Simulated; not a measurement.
System: the neutral livermorium atom, configuration [Rn] 5f14 6d10 7s2 7p4 (high spin). Computed with the in-house radial solver: scalar-relativistic Kohn-Sham, Wu-Cohen GGA, spin-polarised, spherical densities, point nucleus.

```
Z 116
configuration [Rn] 5f14 6d10 7s2 7p4 6f0 7d0
relativity scalar-relativistic
functional wc,pbe
spin polarised
nucleus point
c 137.035999084
```

The run was one of a batch (task.json lists them), launched with:
```bash
python run_ks.py task.json out
```

Wanted: the reduced density gradient s and the kinetic indicator α = (τ − τW)/τunif, the ingredients of GGAs and meta-GGAs.

s starts near 1.48 at the inner end, has maxima between the shells at r = 0.0065 bohr (0.82), 0.038 bohr (0.48), 0.12 bohr (0.41), 0.30 bohr (0.50) and 0.78 bohr (0.46), and grows in the tail, to 1.9 at 4.4 bohr. α peaks at r = 0.012 bohr (1.4), 0.052 bohr (1.4), 0.13 bohr (1.4), 0.35 bohr (1.5), 0.79 bohr (1.1) and 2.0 bohr (1.1), where shells overlap, and is small where one s orbital dominates. In the tail α rises again, to 1.1 at the end, as it does where the highest occupied level has l > 0.

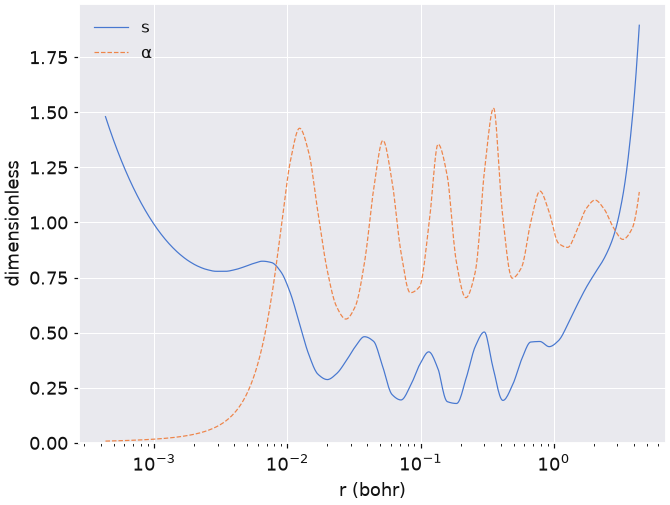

Run time: the run behind this took 0.6 s on one thread (processor not recorded).
